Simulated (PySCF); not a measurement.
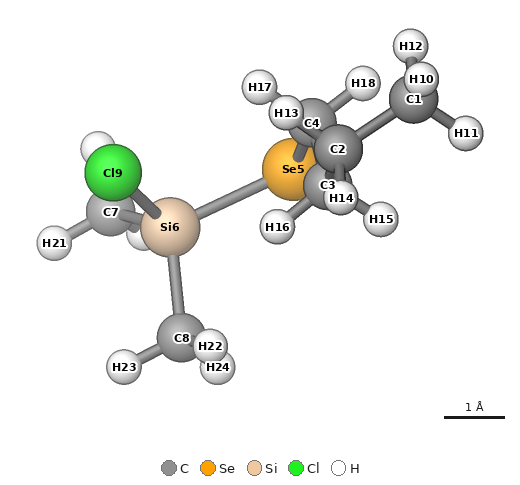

**Figure 1.** The structure as given in the input (ball-and-stick view, seen at a tilt; atoms are numbered from 1 in the order of the input). Bond lengths as drawn: Cl–Si 2.04 Å, C–C 1.52 to 1.53 Å, C–H 1.09 Å, C–Se 1.97 Å, C–Si 1.90 to 1.91 Å and Se–Si 2.31 Å.

# NMR shielding calculation, with input and output: C6H15ClSeSi

- system: C6H15ClSeSi (Me2SiCl(SeBu)), SMILES CCCC[Se][Si](C)(C)Cl
- method: GIAO B97-2/6-31G* NMR shielding, non-relativistic, gas phase (PySCF 2.14.0)

The geometry comes from this level: GFN2-xTB. Figures and captions count atoms from 1; the log counts them from 0 in places.

**Input**
```
{"job": {"xc": "B97-2", "basis": "6-31G*", "kind": "nmr", "pop": false}, "charge": 0, "multiplicity": 1}
C      3.852486    -0.214475    -0.352333
C      2.634744    -0.867816     0.290557
C      1.317088    -0.487404    -0.386937
C      0.974230     0.977258    -0.193522
Se    -0.762971     1.461372    -0.997970
Si    -2.200021     0.365218     0.445511
C     -3.700067     1.505603     0.702738
C     -2.708464    -1.328195    -0.270892
Cl    -1.279828     0.055411     2.240501
H      4.765169    -0.592658     0.102292
H      3.883853    -0.433760    -1.417448
H      3.834083     0.864440    -0.222629
H      2.585996    -0.593324     1.346885
H      2.745035    -1.953459     0.236402
H      1.375130    -0.709203    -1.455236
H      0.517912    -1.098699     0.040254
H      0.917204     1.237669     0.863884
H      1.695714     1.628228    -0.686764
H     -4.121212     1.794661    -0.255095
H     -3.417583     2.414070     1.226728
H     -4.475919     1.012147     1.279141
H     -1.867196    -2.013826    -0.320980
H     -3.479226    -1.793051     0.336058
H     -3.097890    -1.210444    -1.277445
```

The first line tells a small driver script what to run in PySCF; the rest is the geometry in Å.

Launch command:
```bash
OMP_NUM_THREADS=1 python <driver script> task.json out
```

**Log**
```
coarse grid: 88224 points
cycle   1  E = -3389.1921691598  dE = -3.251e-01  |g| = 5.749e-01  |ddm| = 4.278e+00
cycle   2  E = -3389.1841650443  dE =  8.004e-03  |g| = 6.084e-01  |ddm| = 1.290e+00
cycle   3  E = -3389.2845386299  dE = -1.004e-01  |g| = 5.549e-02  |ddm| = 6.530e-01
cycle   4  E = -3389.2853514941  dE = -8.129e-04  |g| = 2.370e-02  |ddm| = 1.091e-01
cycle   5  E = -3389.2854926039  dE = -1.411e-04  |g| = 7.428e-03  |ddm| = 3.297e-02
cycle   6  E = -3389.2855050331  dE = -1.243e-05  |g| = 1.897e-03  |ddm| = 9.260e-03
cycle   7  E = -3389.2855058983  dE = -8.652e-07  |g| = 2.560e-04  |ddm| = 2.248e-03
final grid: 184576 points
cycle   8  E = -3389.2856017069  dE = -8.981e-08  |g| = 3.679e-04  |ddm| = 2.267e-03
cycle   9  E = -3389.2856016667  dE =  4.016e-08  |g| = 5.293e-04  |ddm| = 9.817e-04
cycle  10  E = -3389.2856017446  dE = -7.792e-08  |g| = 4.403e-05  |ddm| = 5.848e-04
cycle  11  E = -3389.2856017450  dE = -3.374e-10  |g| = 7.804e-06  |ddm| = 4.829e-05
```

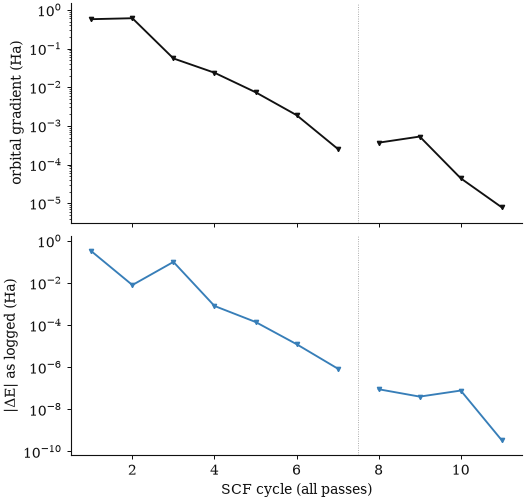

**Figure 2.** Convergence of the self-consistent field: orbital gradient and size of the energy change against the SCF cycle. The dotted line marks the change from a coarse to the final integration grid. The first 7 cycles use a coarse grid, the final grid takes over at cycle 8, and the field converges after 11 cycles in all.

```
converged SCF energy = -3389.2856017450

GIAO shielding tensors (ppm)
atom      isotropic    diamagn.    paramagn.     s11        s22        s33       span
  0 C      181.153     246.108     -64.954    167.860    181.484    194.116     26.256
  1 C      170.249     244.766     -74.517    163.130    165.555    182.063     18.933
  2 C      156.588     249.066     -92.478    138.945    148.459    182.360     43.416
  3 C      163.730     249.739     -86.009    144.417    162.021    184.751     40.335
  4 Se    1961.010    3002.975   -1041.965   1746.350   1853.130   2283.550    537.200
  5 Si     358.775     879.410    -520.634    343.690    358.626    374.010     30.319
  6 C      187.357     250.461     -63.103    180.351    180.935    200.786     20.435
  7 C      183.424     253.163     -69.739    172.427    179.326    198.519     26.092
  8 Cl     959.610    1152.078    -192.468    912.758    963.564   1002.507     89.749
  9 H       31.396      28.449       2.947     26.690     28.645     38.854     12.164
 10 H       31.765      29.600       2.164     27.566     30.168     37.560      9.994
 11 H       31.327      29.936       1.391     26.181     31.957     35.843      9.661
 12 H       30.990      31.661      -0.671     25.870     32.158     34.943      9.074
 13 H       30.816      31.217      -0.401     25.031     30.391     37.025     11.994
 14 H       30.617      34.091      -3.474     25.839     31.618     34.394      8.555
 15 H       30.534      35.102      -4.568     24.064     31.305     36.233     12.170
 16 H       29.692      33.513      -3.821     24.079     30.731     34.266     10.187
 17 H       29.810      32.853      -3.044     21.929     29.868     37.632     15.703
 18 H       32.290      29.142       3.148     27.666     30.563     38.640     10.975
 19 H       31.949      29.334       2.615     27.560     30.443     37.845     10.285
 20 H       32.131      27.994       4.137     27.500     29.562     39.332     11.832
 21 H       31.906      32.816      -0.910     27.330     31.765     36.623      9.294
 22 H       32.030      29.759       2.271     27.594     29.337     39.159     11.565
 23 H       32.191      30.984       1.207     28.222     30.002     38.348     10.126
```

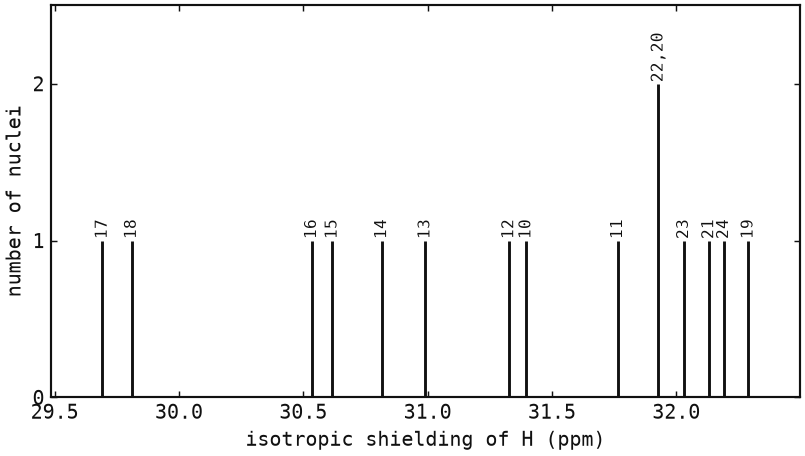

**Figure 3.** Isotropic shieldings of the hydrogen nuclei in this fixed geometry, labelled by atom number; shielding grows to the right, so chemical shift grows to the left. The least shielded is H17 (29.7 ppm), the most shielded H19 (32.3 ppm).

**Key numbers**

| quantity | value |
| --- | --- |
| outcome | converged |
| total energy | −3389.285602 hartree |
| HOMO | −6.01 eV |
| LUMO | 0.05 eV |
| dipole moment | 1.04 D |
| isotropic shielding, C | 156.6 to 187.4 ppm |
| isotropic shielding, Se | 1961.0 ppm |
| isotropic shielding, Si | 358.8 ppm |
| isotropic shielding, Cl | 959.6 ppm |
| isotropic shielding, H | 29.7 to 32.3 ppm |
| hardware | 1 CPU thread, shared host |
| wall time | 41 s |
| peak memory | 0.96 GiB |

**Notes**

Spin–orbit coupling is left out, which matters for the heavy atoms.

Hardware used: one thread of Arm Neoverse V1. The machine was shared with other jobs.
